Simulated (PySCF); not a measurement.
**Run report: C$_{4}$H$_{11}$BO, excited-state calculation**

- system: C$_{4}$H$_{11}$BO, SMILES COCB(C)C
- method: TDA LDA/pcSseg-0, vertical, gas phase, core orbitals frozen in the response (PySCF 2.14.0)

The geometry comes from this level: GFN2-xTB. It belongs to a series of runs on one base structure; here: LDA/pcSseg-0; 6 states, TDA.

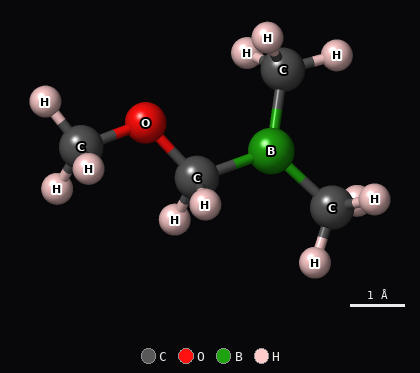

*The input geometry (ball-and-stick view, seen at a tilt).*

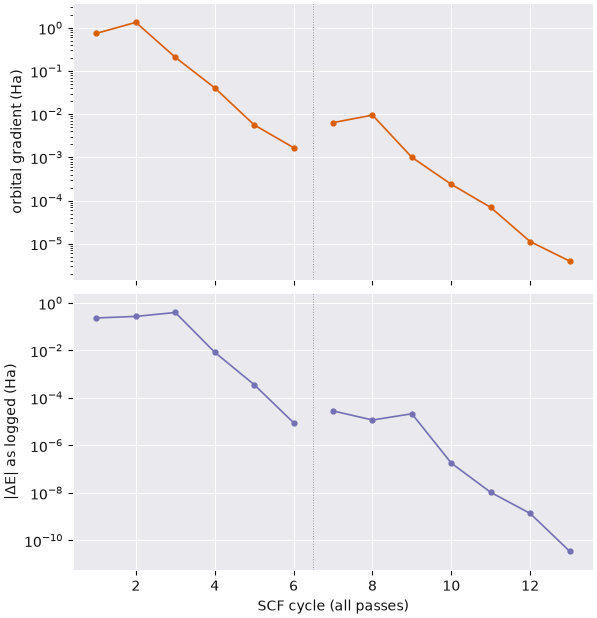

*Convergence of the self-consistent field: orbital gradient and size of the energy change against the SCF cycle. The dotted line marks the change from a coarse to the final integration grid.*

The first 6 cycles use a coarse grid, the final grid takes over at cycle 7, and the field converges after 13 cycles in all.

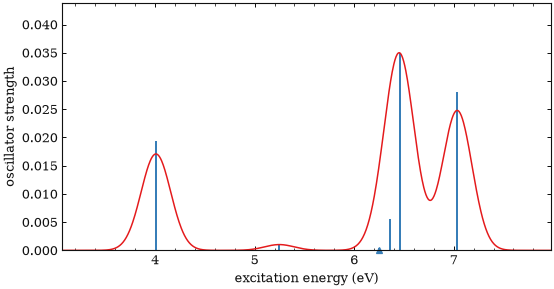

*Computed excitations as sticks (degenerate states added up, dark ones marked on the axis), with a Gaussian envelope of 0.35 eV full width at half maximum, scaled to the tallest.*

Of the 6 states the lowest lies at 4.01 eV (f = 0.019); the strongest line is at 6.46 eV, or 192 nm (f = 0.035).

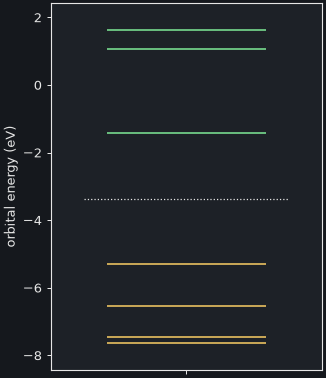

*Orbital energies near the frontier; the dotted line parts filled from empty levels, and levels within 0.02 eV of each other stand side by side.*

Highest filled −5.31 eV, lowest empty −1.42 eV, 3.89 eV apart.

These pictures come from the run below.

Input file:
```
{"job": {"kind": "uv", "xc": "LDA", "basis": "pcSseg-0", "nstates": 6, "ntriplets": 5, "tda": true}, "charge": 0, "multiplicity": 1}
C      2.629621    -0.879373    -0.423744
O      1.272814    -0.932722    -0.083753
C      0.603036     0.303934    -0.276100
B     -0.926519     0.279343     0.147753
C     -1.545680    -1.029519     0.750567
C     -1.779339     1.591419    -0.037242
H      3.034776    -1.878620    -0.274041
H      2.770731    -0.584668    -1.472762
H      3.174774    -0.167556     0.211686
H      1.126920     1.093130     0.293163
H      0.699443     0.605693    -1.334476
H     -2.568630    -0.928937     1.104466
H     -0.931502    -1.405531     1.566434
H     -1.525868    -1.818376    -0.000354
H     -1.283844     2.372235    -0.609091
H     -2.021601     2.009784     0.939351
H     -2.736131     1.381794    -0.511767
```

The first line tells a small driver script what to run in PySCF; the rest is the geometry in Å.

Run as:
```bash
OMP_NUM_THREADS=1 python <driver script> task.json out
```

The program's output:
```
coarse grid: 13336 points
cycle   1  E = -256.1571385757  dE =  2.352e-01  |g| = 7.481e-01  |ddm| = 3.724e+00
cycle   2  E = -255.8839557821  dE =  2.732e-01  |g| = 1.345e+00  |ddm| = 3.009e+00
cycle   3  E = -256.2829921545  dE = -3.990e-01  |g| = 2.084e-01  |ddm| = 2.218e+00
cycle   4  E = -256.2914347448  dE = -8.443e-03  |g| = 4.085e-02  |ddm| = 2.351e-01
cycle   5  E = -256.2917986337  dE = -3.639e-04  |g| = 5.664e-03  |ddm| = 4.741e-02
cycle   6  E = -256.2918076549  dE = -9.021e-06  |g| = 1.681e-03  |ddm| = 1.063e-02
final grid: 126344 points
cycle   7  E = -256.2129447659  dE = -2.841e-05  |g| = 6.387e-03  |ddm| = 3.085e-02
cycle   8  E = -256.2129329697  dE =  1.180e-05  |g| = 9.540e-03  |ddm| = 1.451e-02
cycle   9  E = -256.2129545624  dE = -2.159e-05  |g| = 1.003e-03  |ddm| = 9.071e-03
cycle  10  E = -256.2129547417  dE = -1.793e-07  |g| = 2.374e-04  |ddm| = 1.314e-03
cycle  11  E = -256.2129547522  dE = -1.054e-08  |g| = 6.918e-05  |ddm| = 3.553e-04
cycle  12  E = -256.2129547536  dE = -1.362e-09  |g| = 1.118e-05  |ddm| = 9.990e-05
cycle  13  E = -256.2129547536  dE = -3.490e-11  |g| = 3.951e-06  |ddm| = 1.888e-05
converged SCF energy = -256.2129547536

Static polarisability (au): isotropic 58.259, principal 46.926 58.064 69.786

Singlet excitations
state   eV       nm        f      main configurations
  1   4.0089    309.3   0.01930   H->L 1.00
  2   5.2484    236.2   0.00116   H-1->L 0.99
  3   6.2523    198.3   0.00036   H-2->L 0.84, H-3->L 0.15
  4   6.3601    194.9   0.00547   H-3->L 0.82, H-2->L 0.15
  5   6.4642    191.8   0.03500   H->L+1 0.95
  6   7.0353    176.2   0.02799   H->L+2 0.95

Triplet excitations (Tamm-Dancoff, eV): 3.8519 5.0270 5.8560 6.0892 6.2638
```

Summary:

| quantity | value |
| --- | --- |
| outcome | converged |
| total energy | −256.212955 hartree |
| HOMO | −5.31 eV |
| LUMO | −1.42 eV |
| dipole moment | 1.33 D |
| mean polarisability | 58.26 a.u. |
| lowest singlet excitation | 4.01 eV |
| hardware | 1 CPU thread, shared host |
| wall time | 8 s |
| peak memory | 0.36 GiB |

Settings chosen away from the usual ones: LDA/pcSseg-0; 6 states, TDA.

Hardware used: one thread of Intel Xeon Platinum 8259CL. The machine was shared with other jobs.
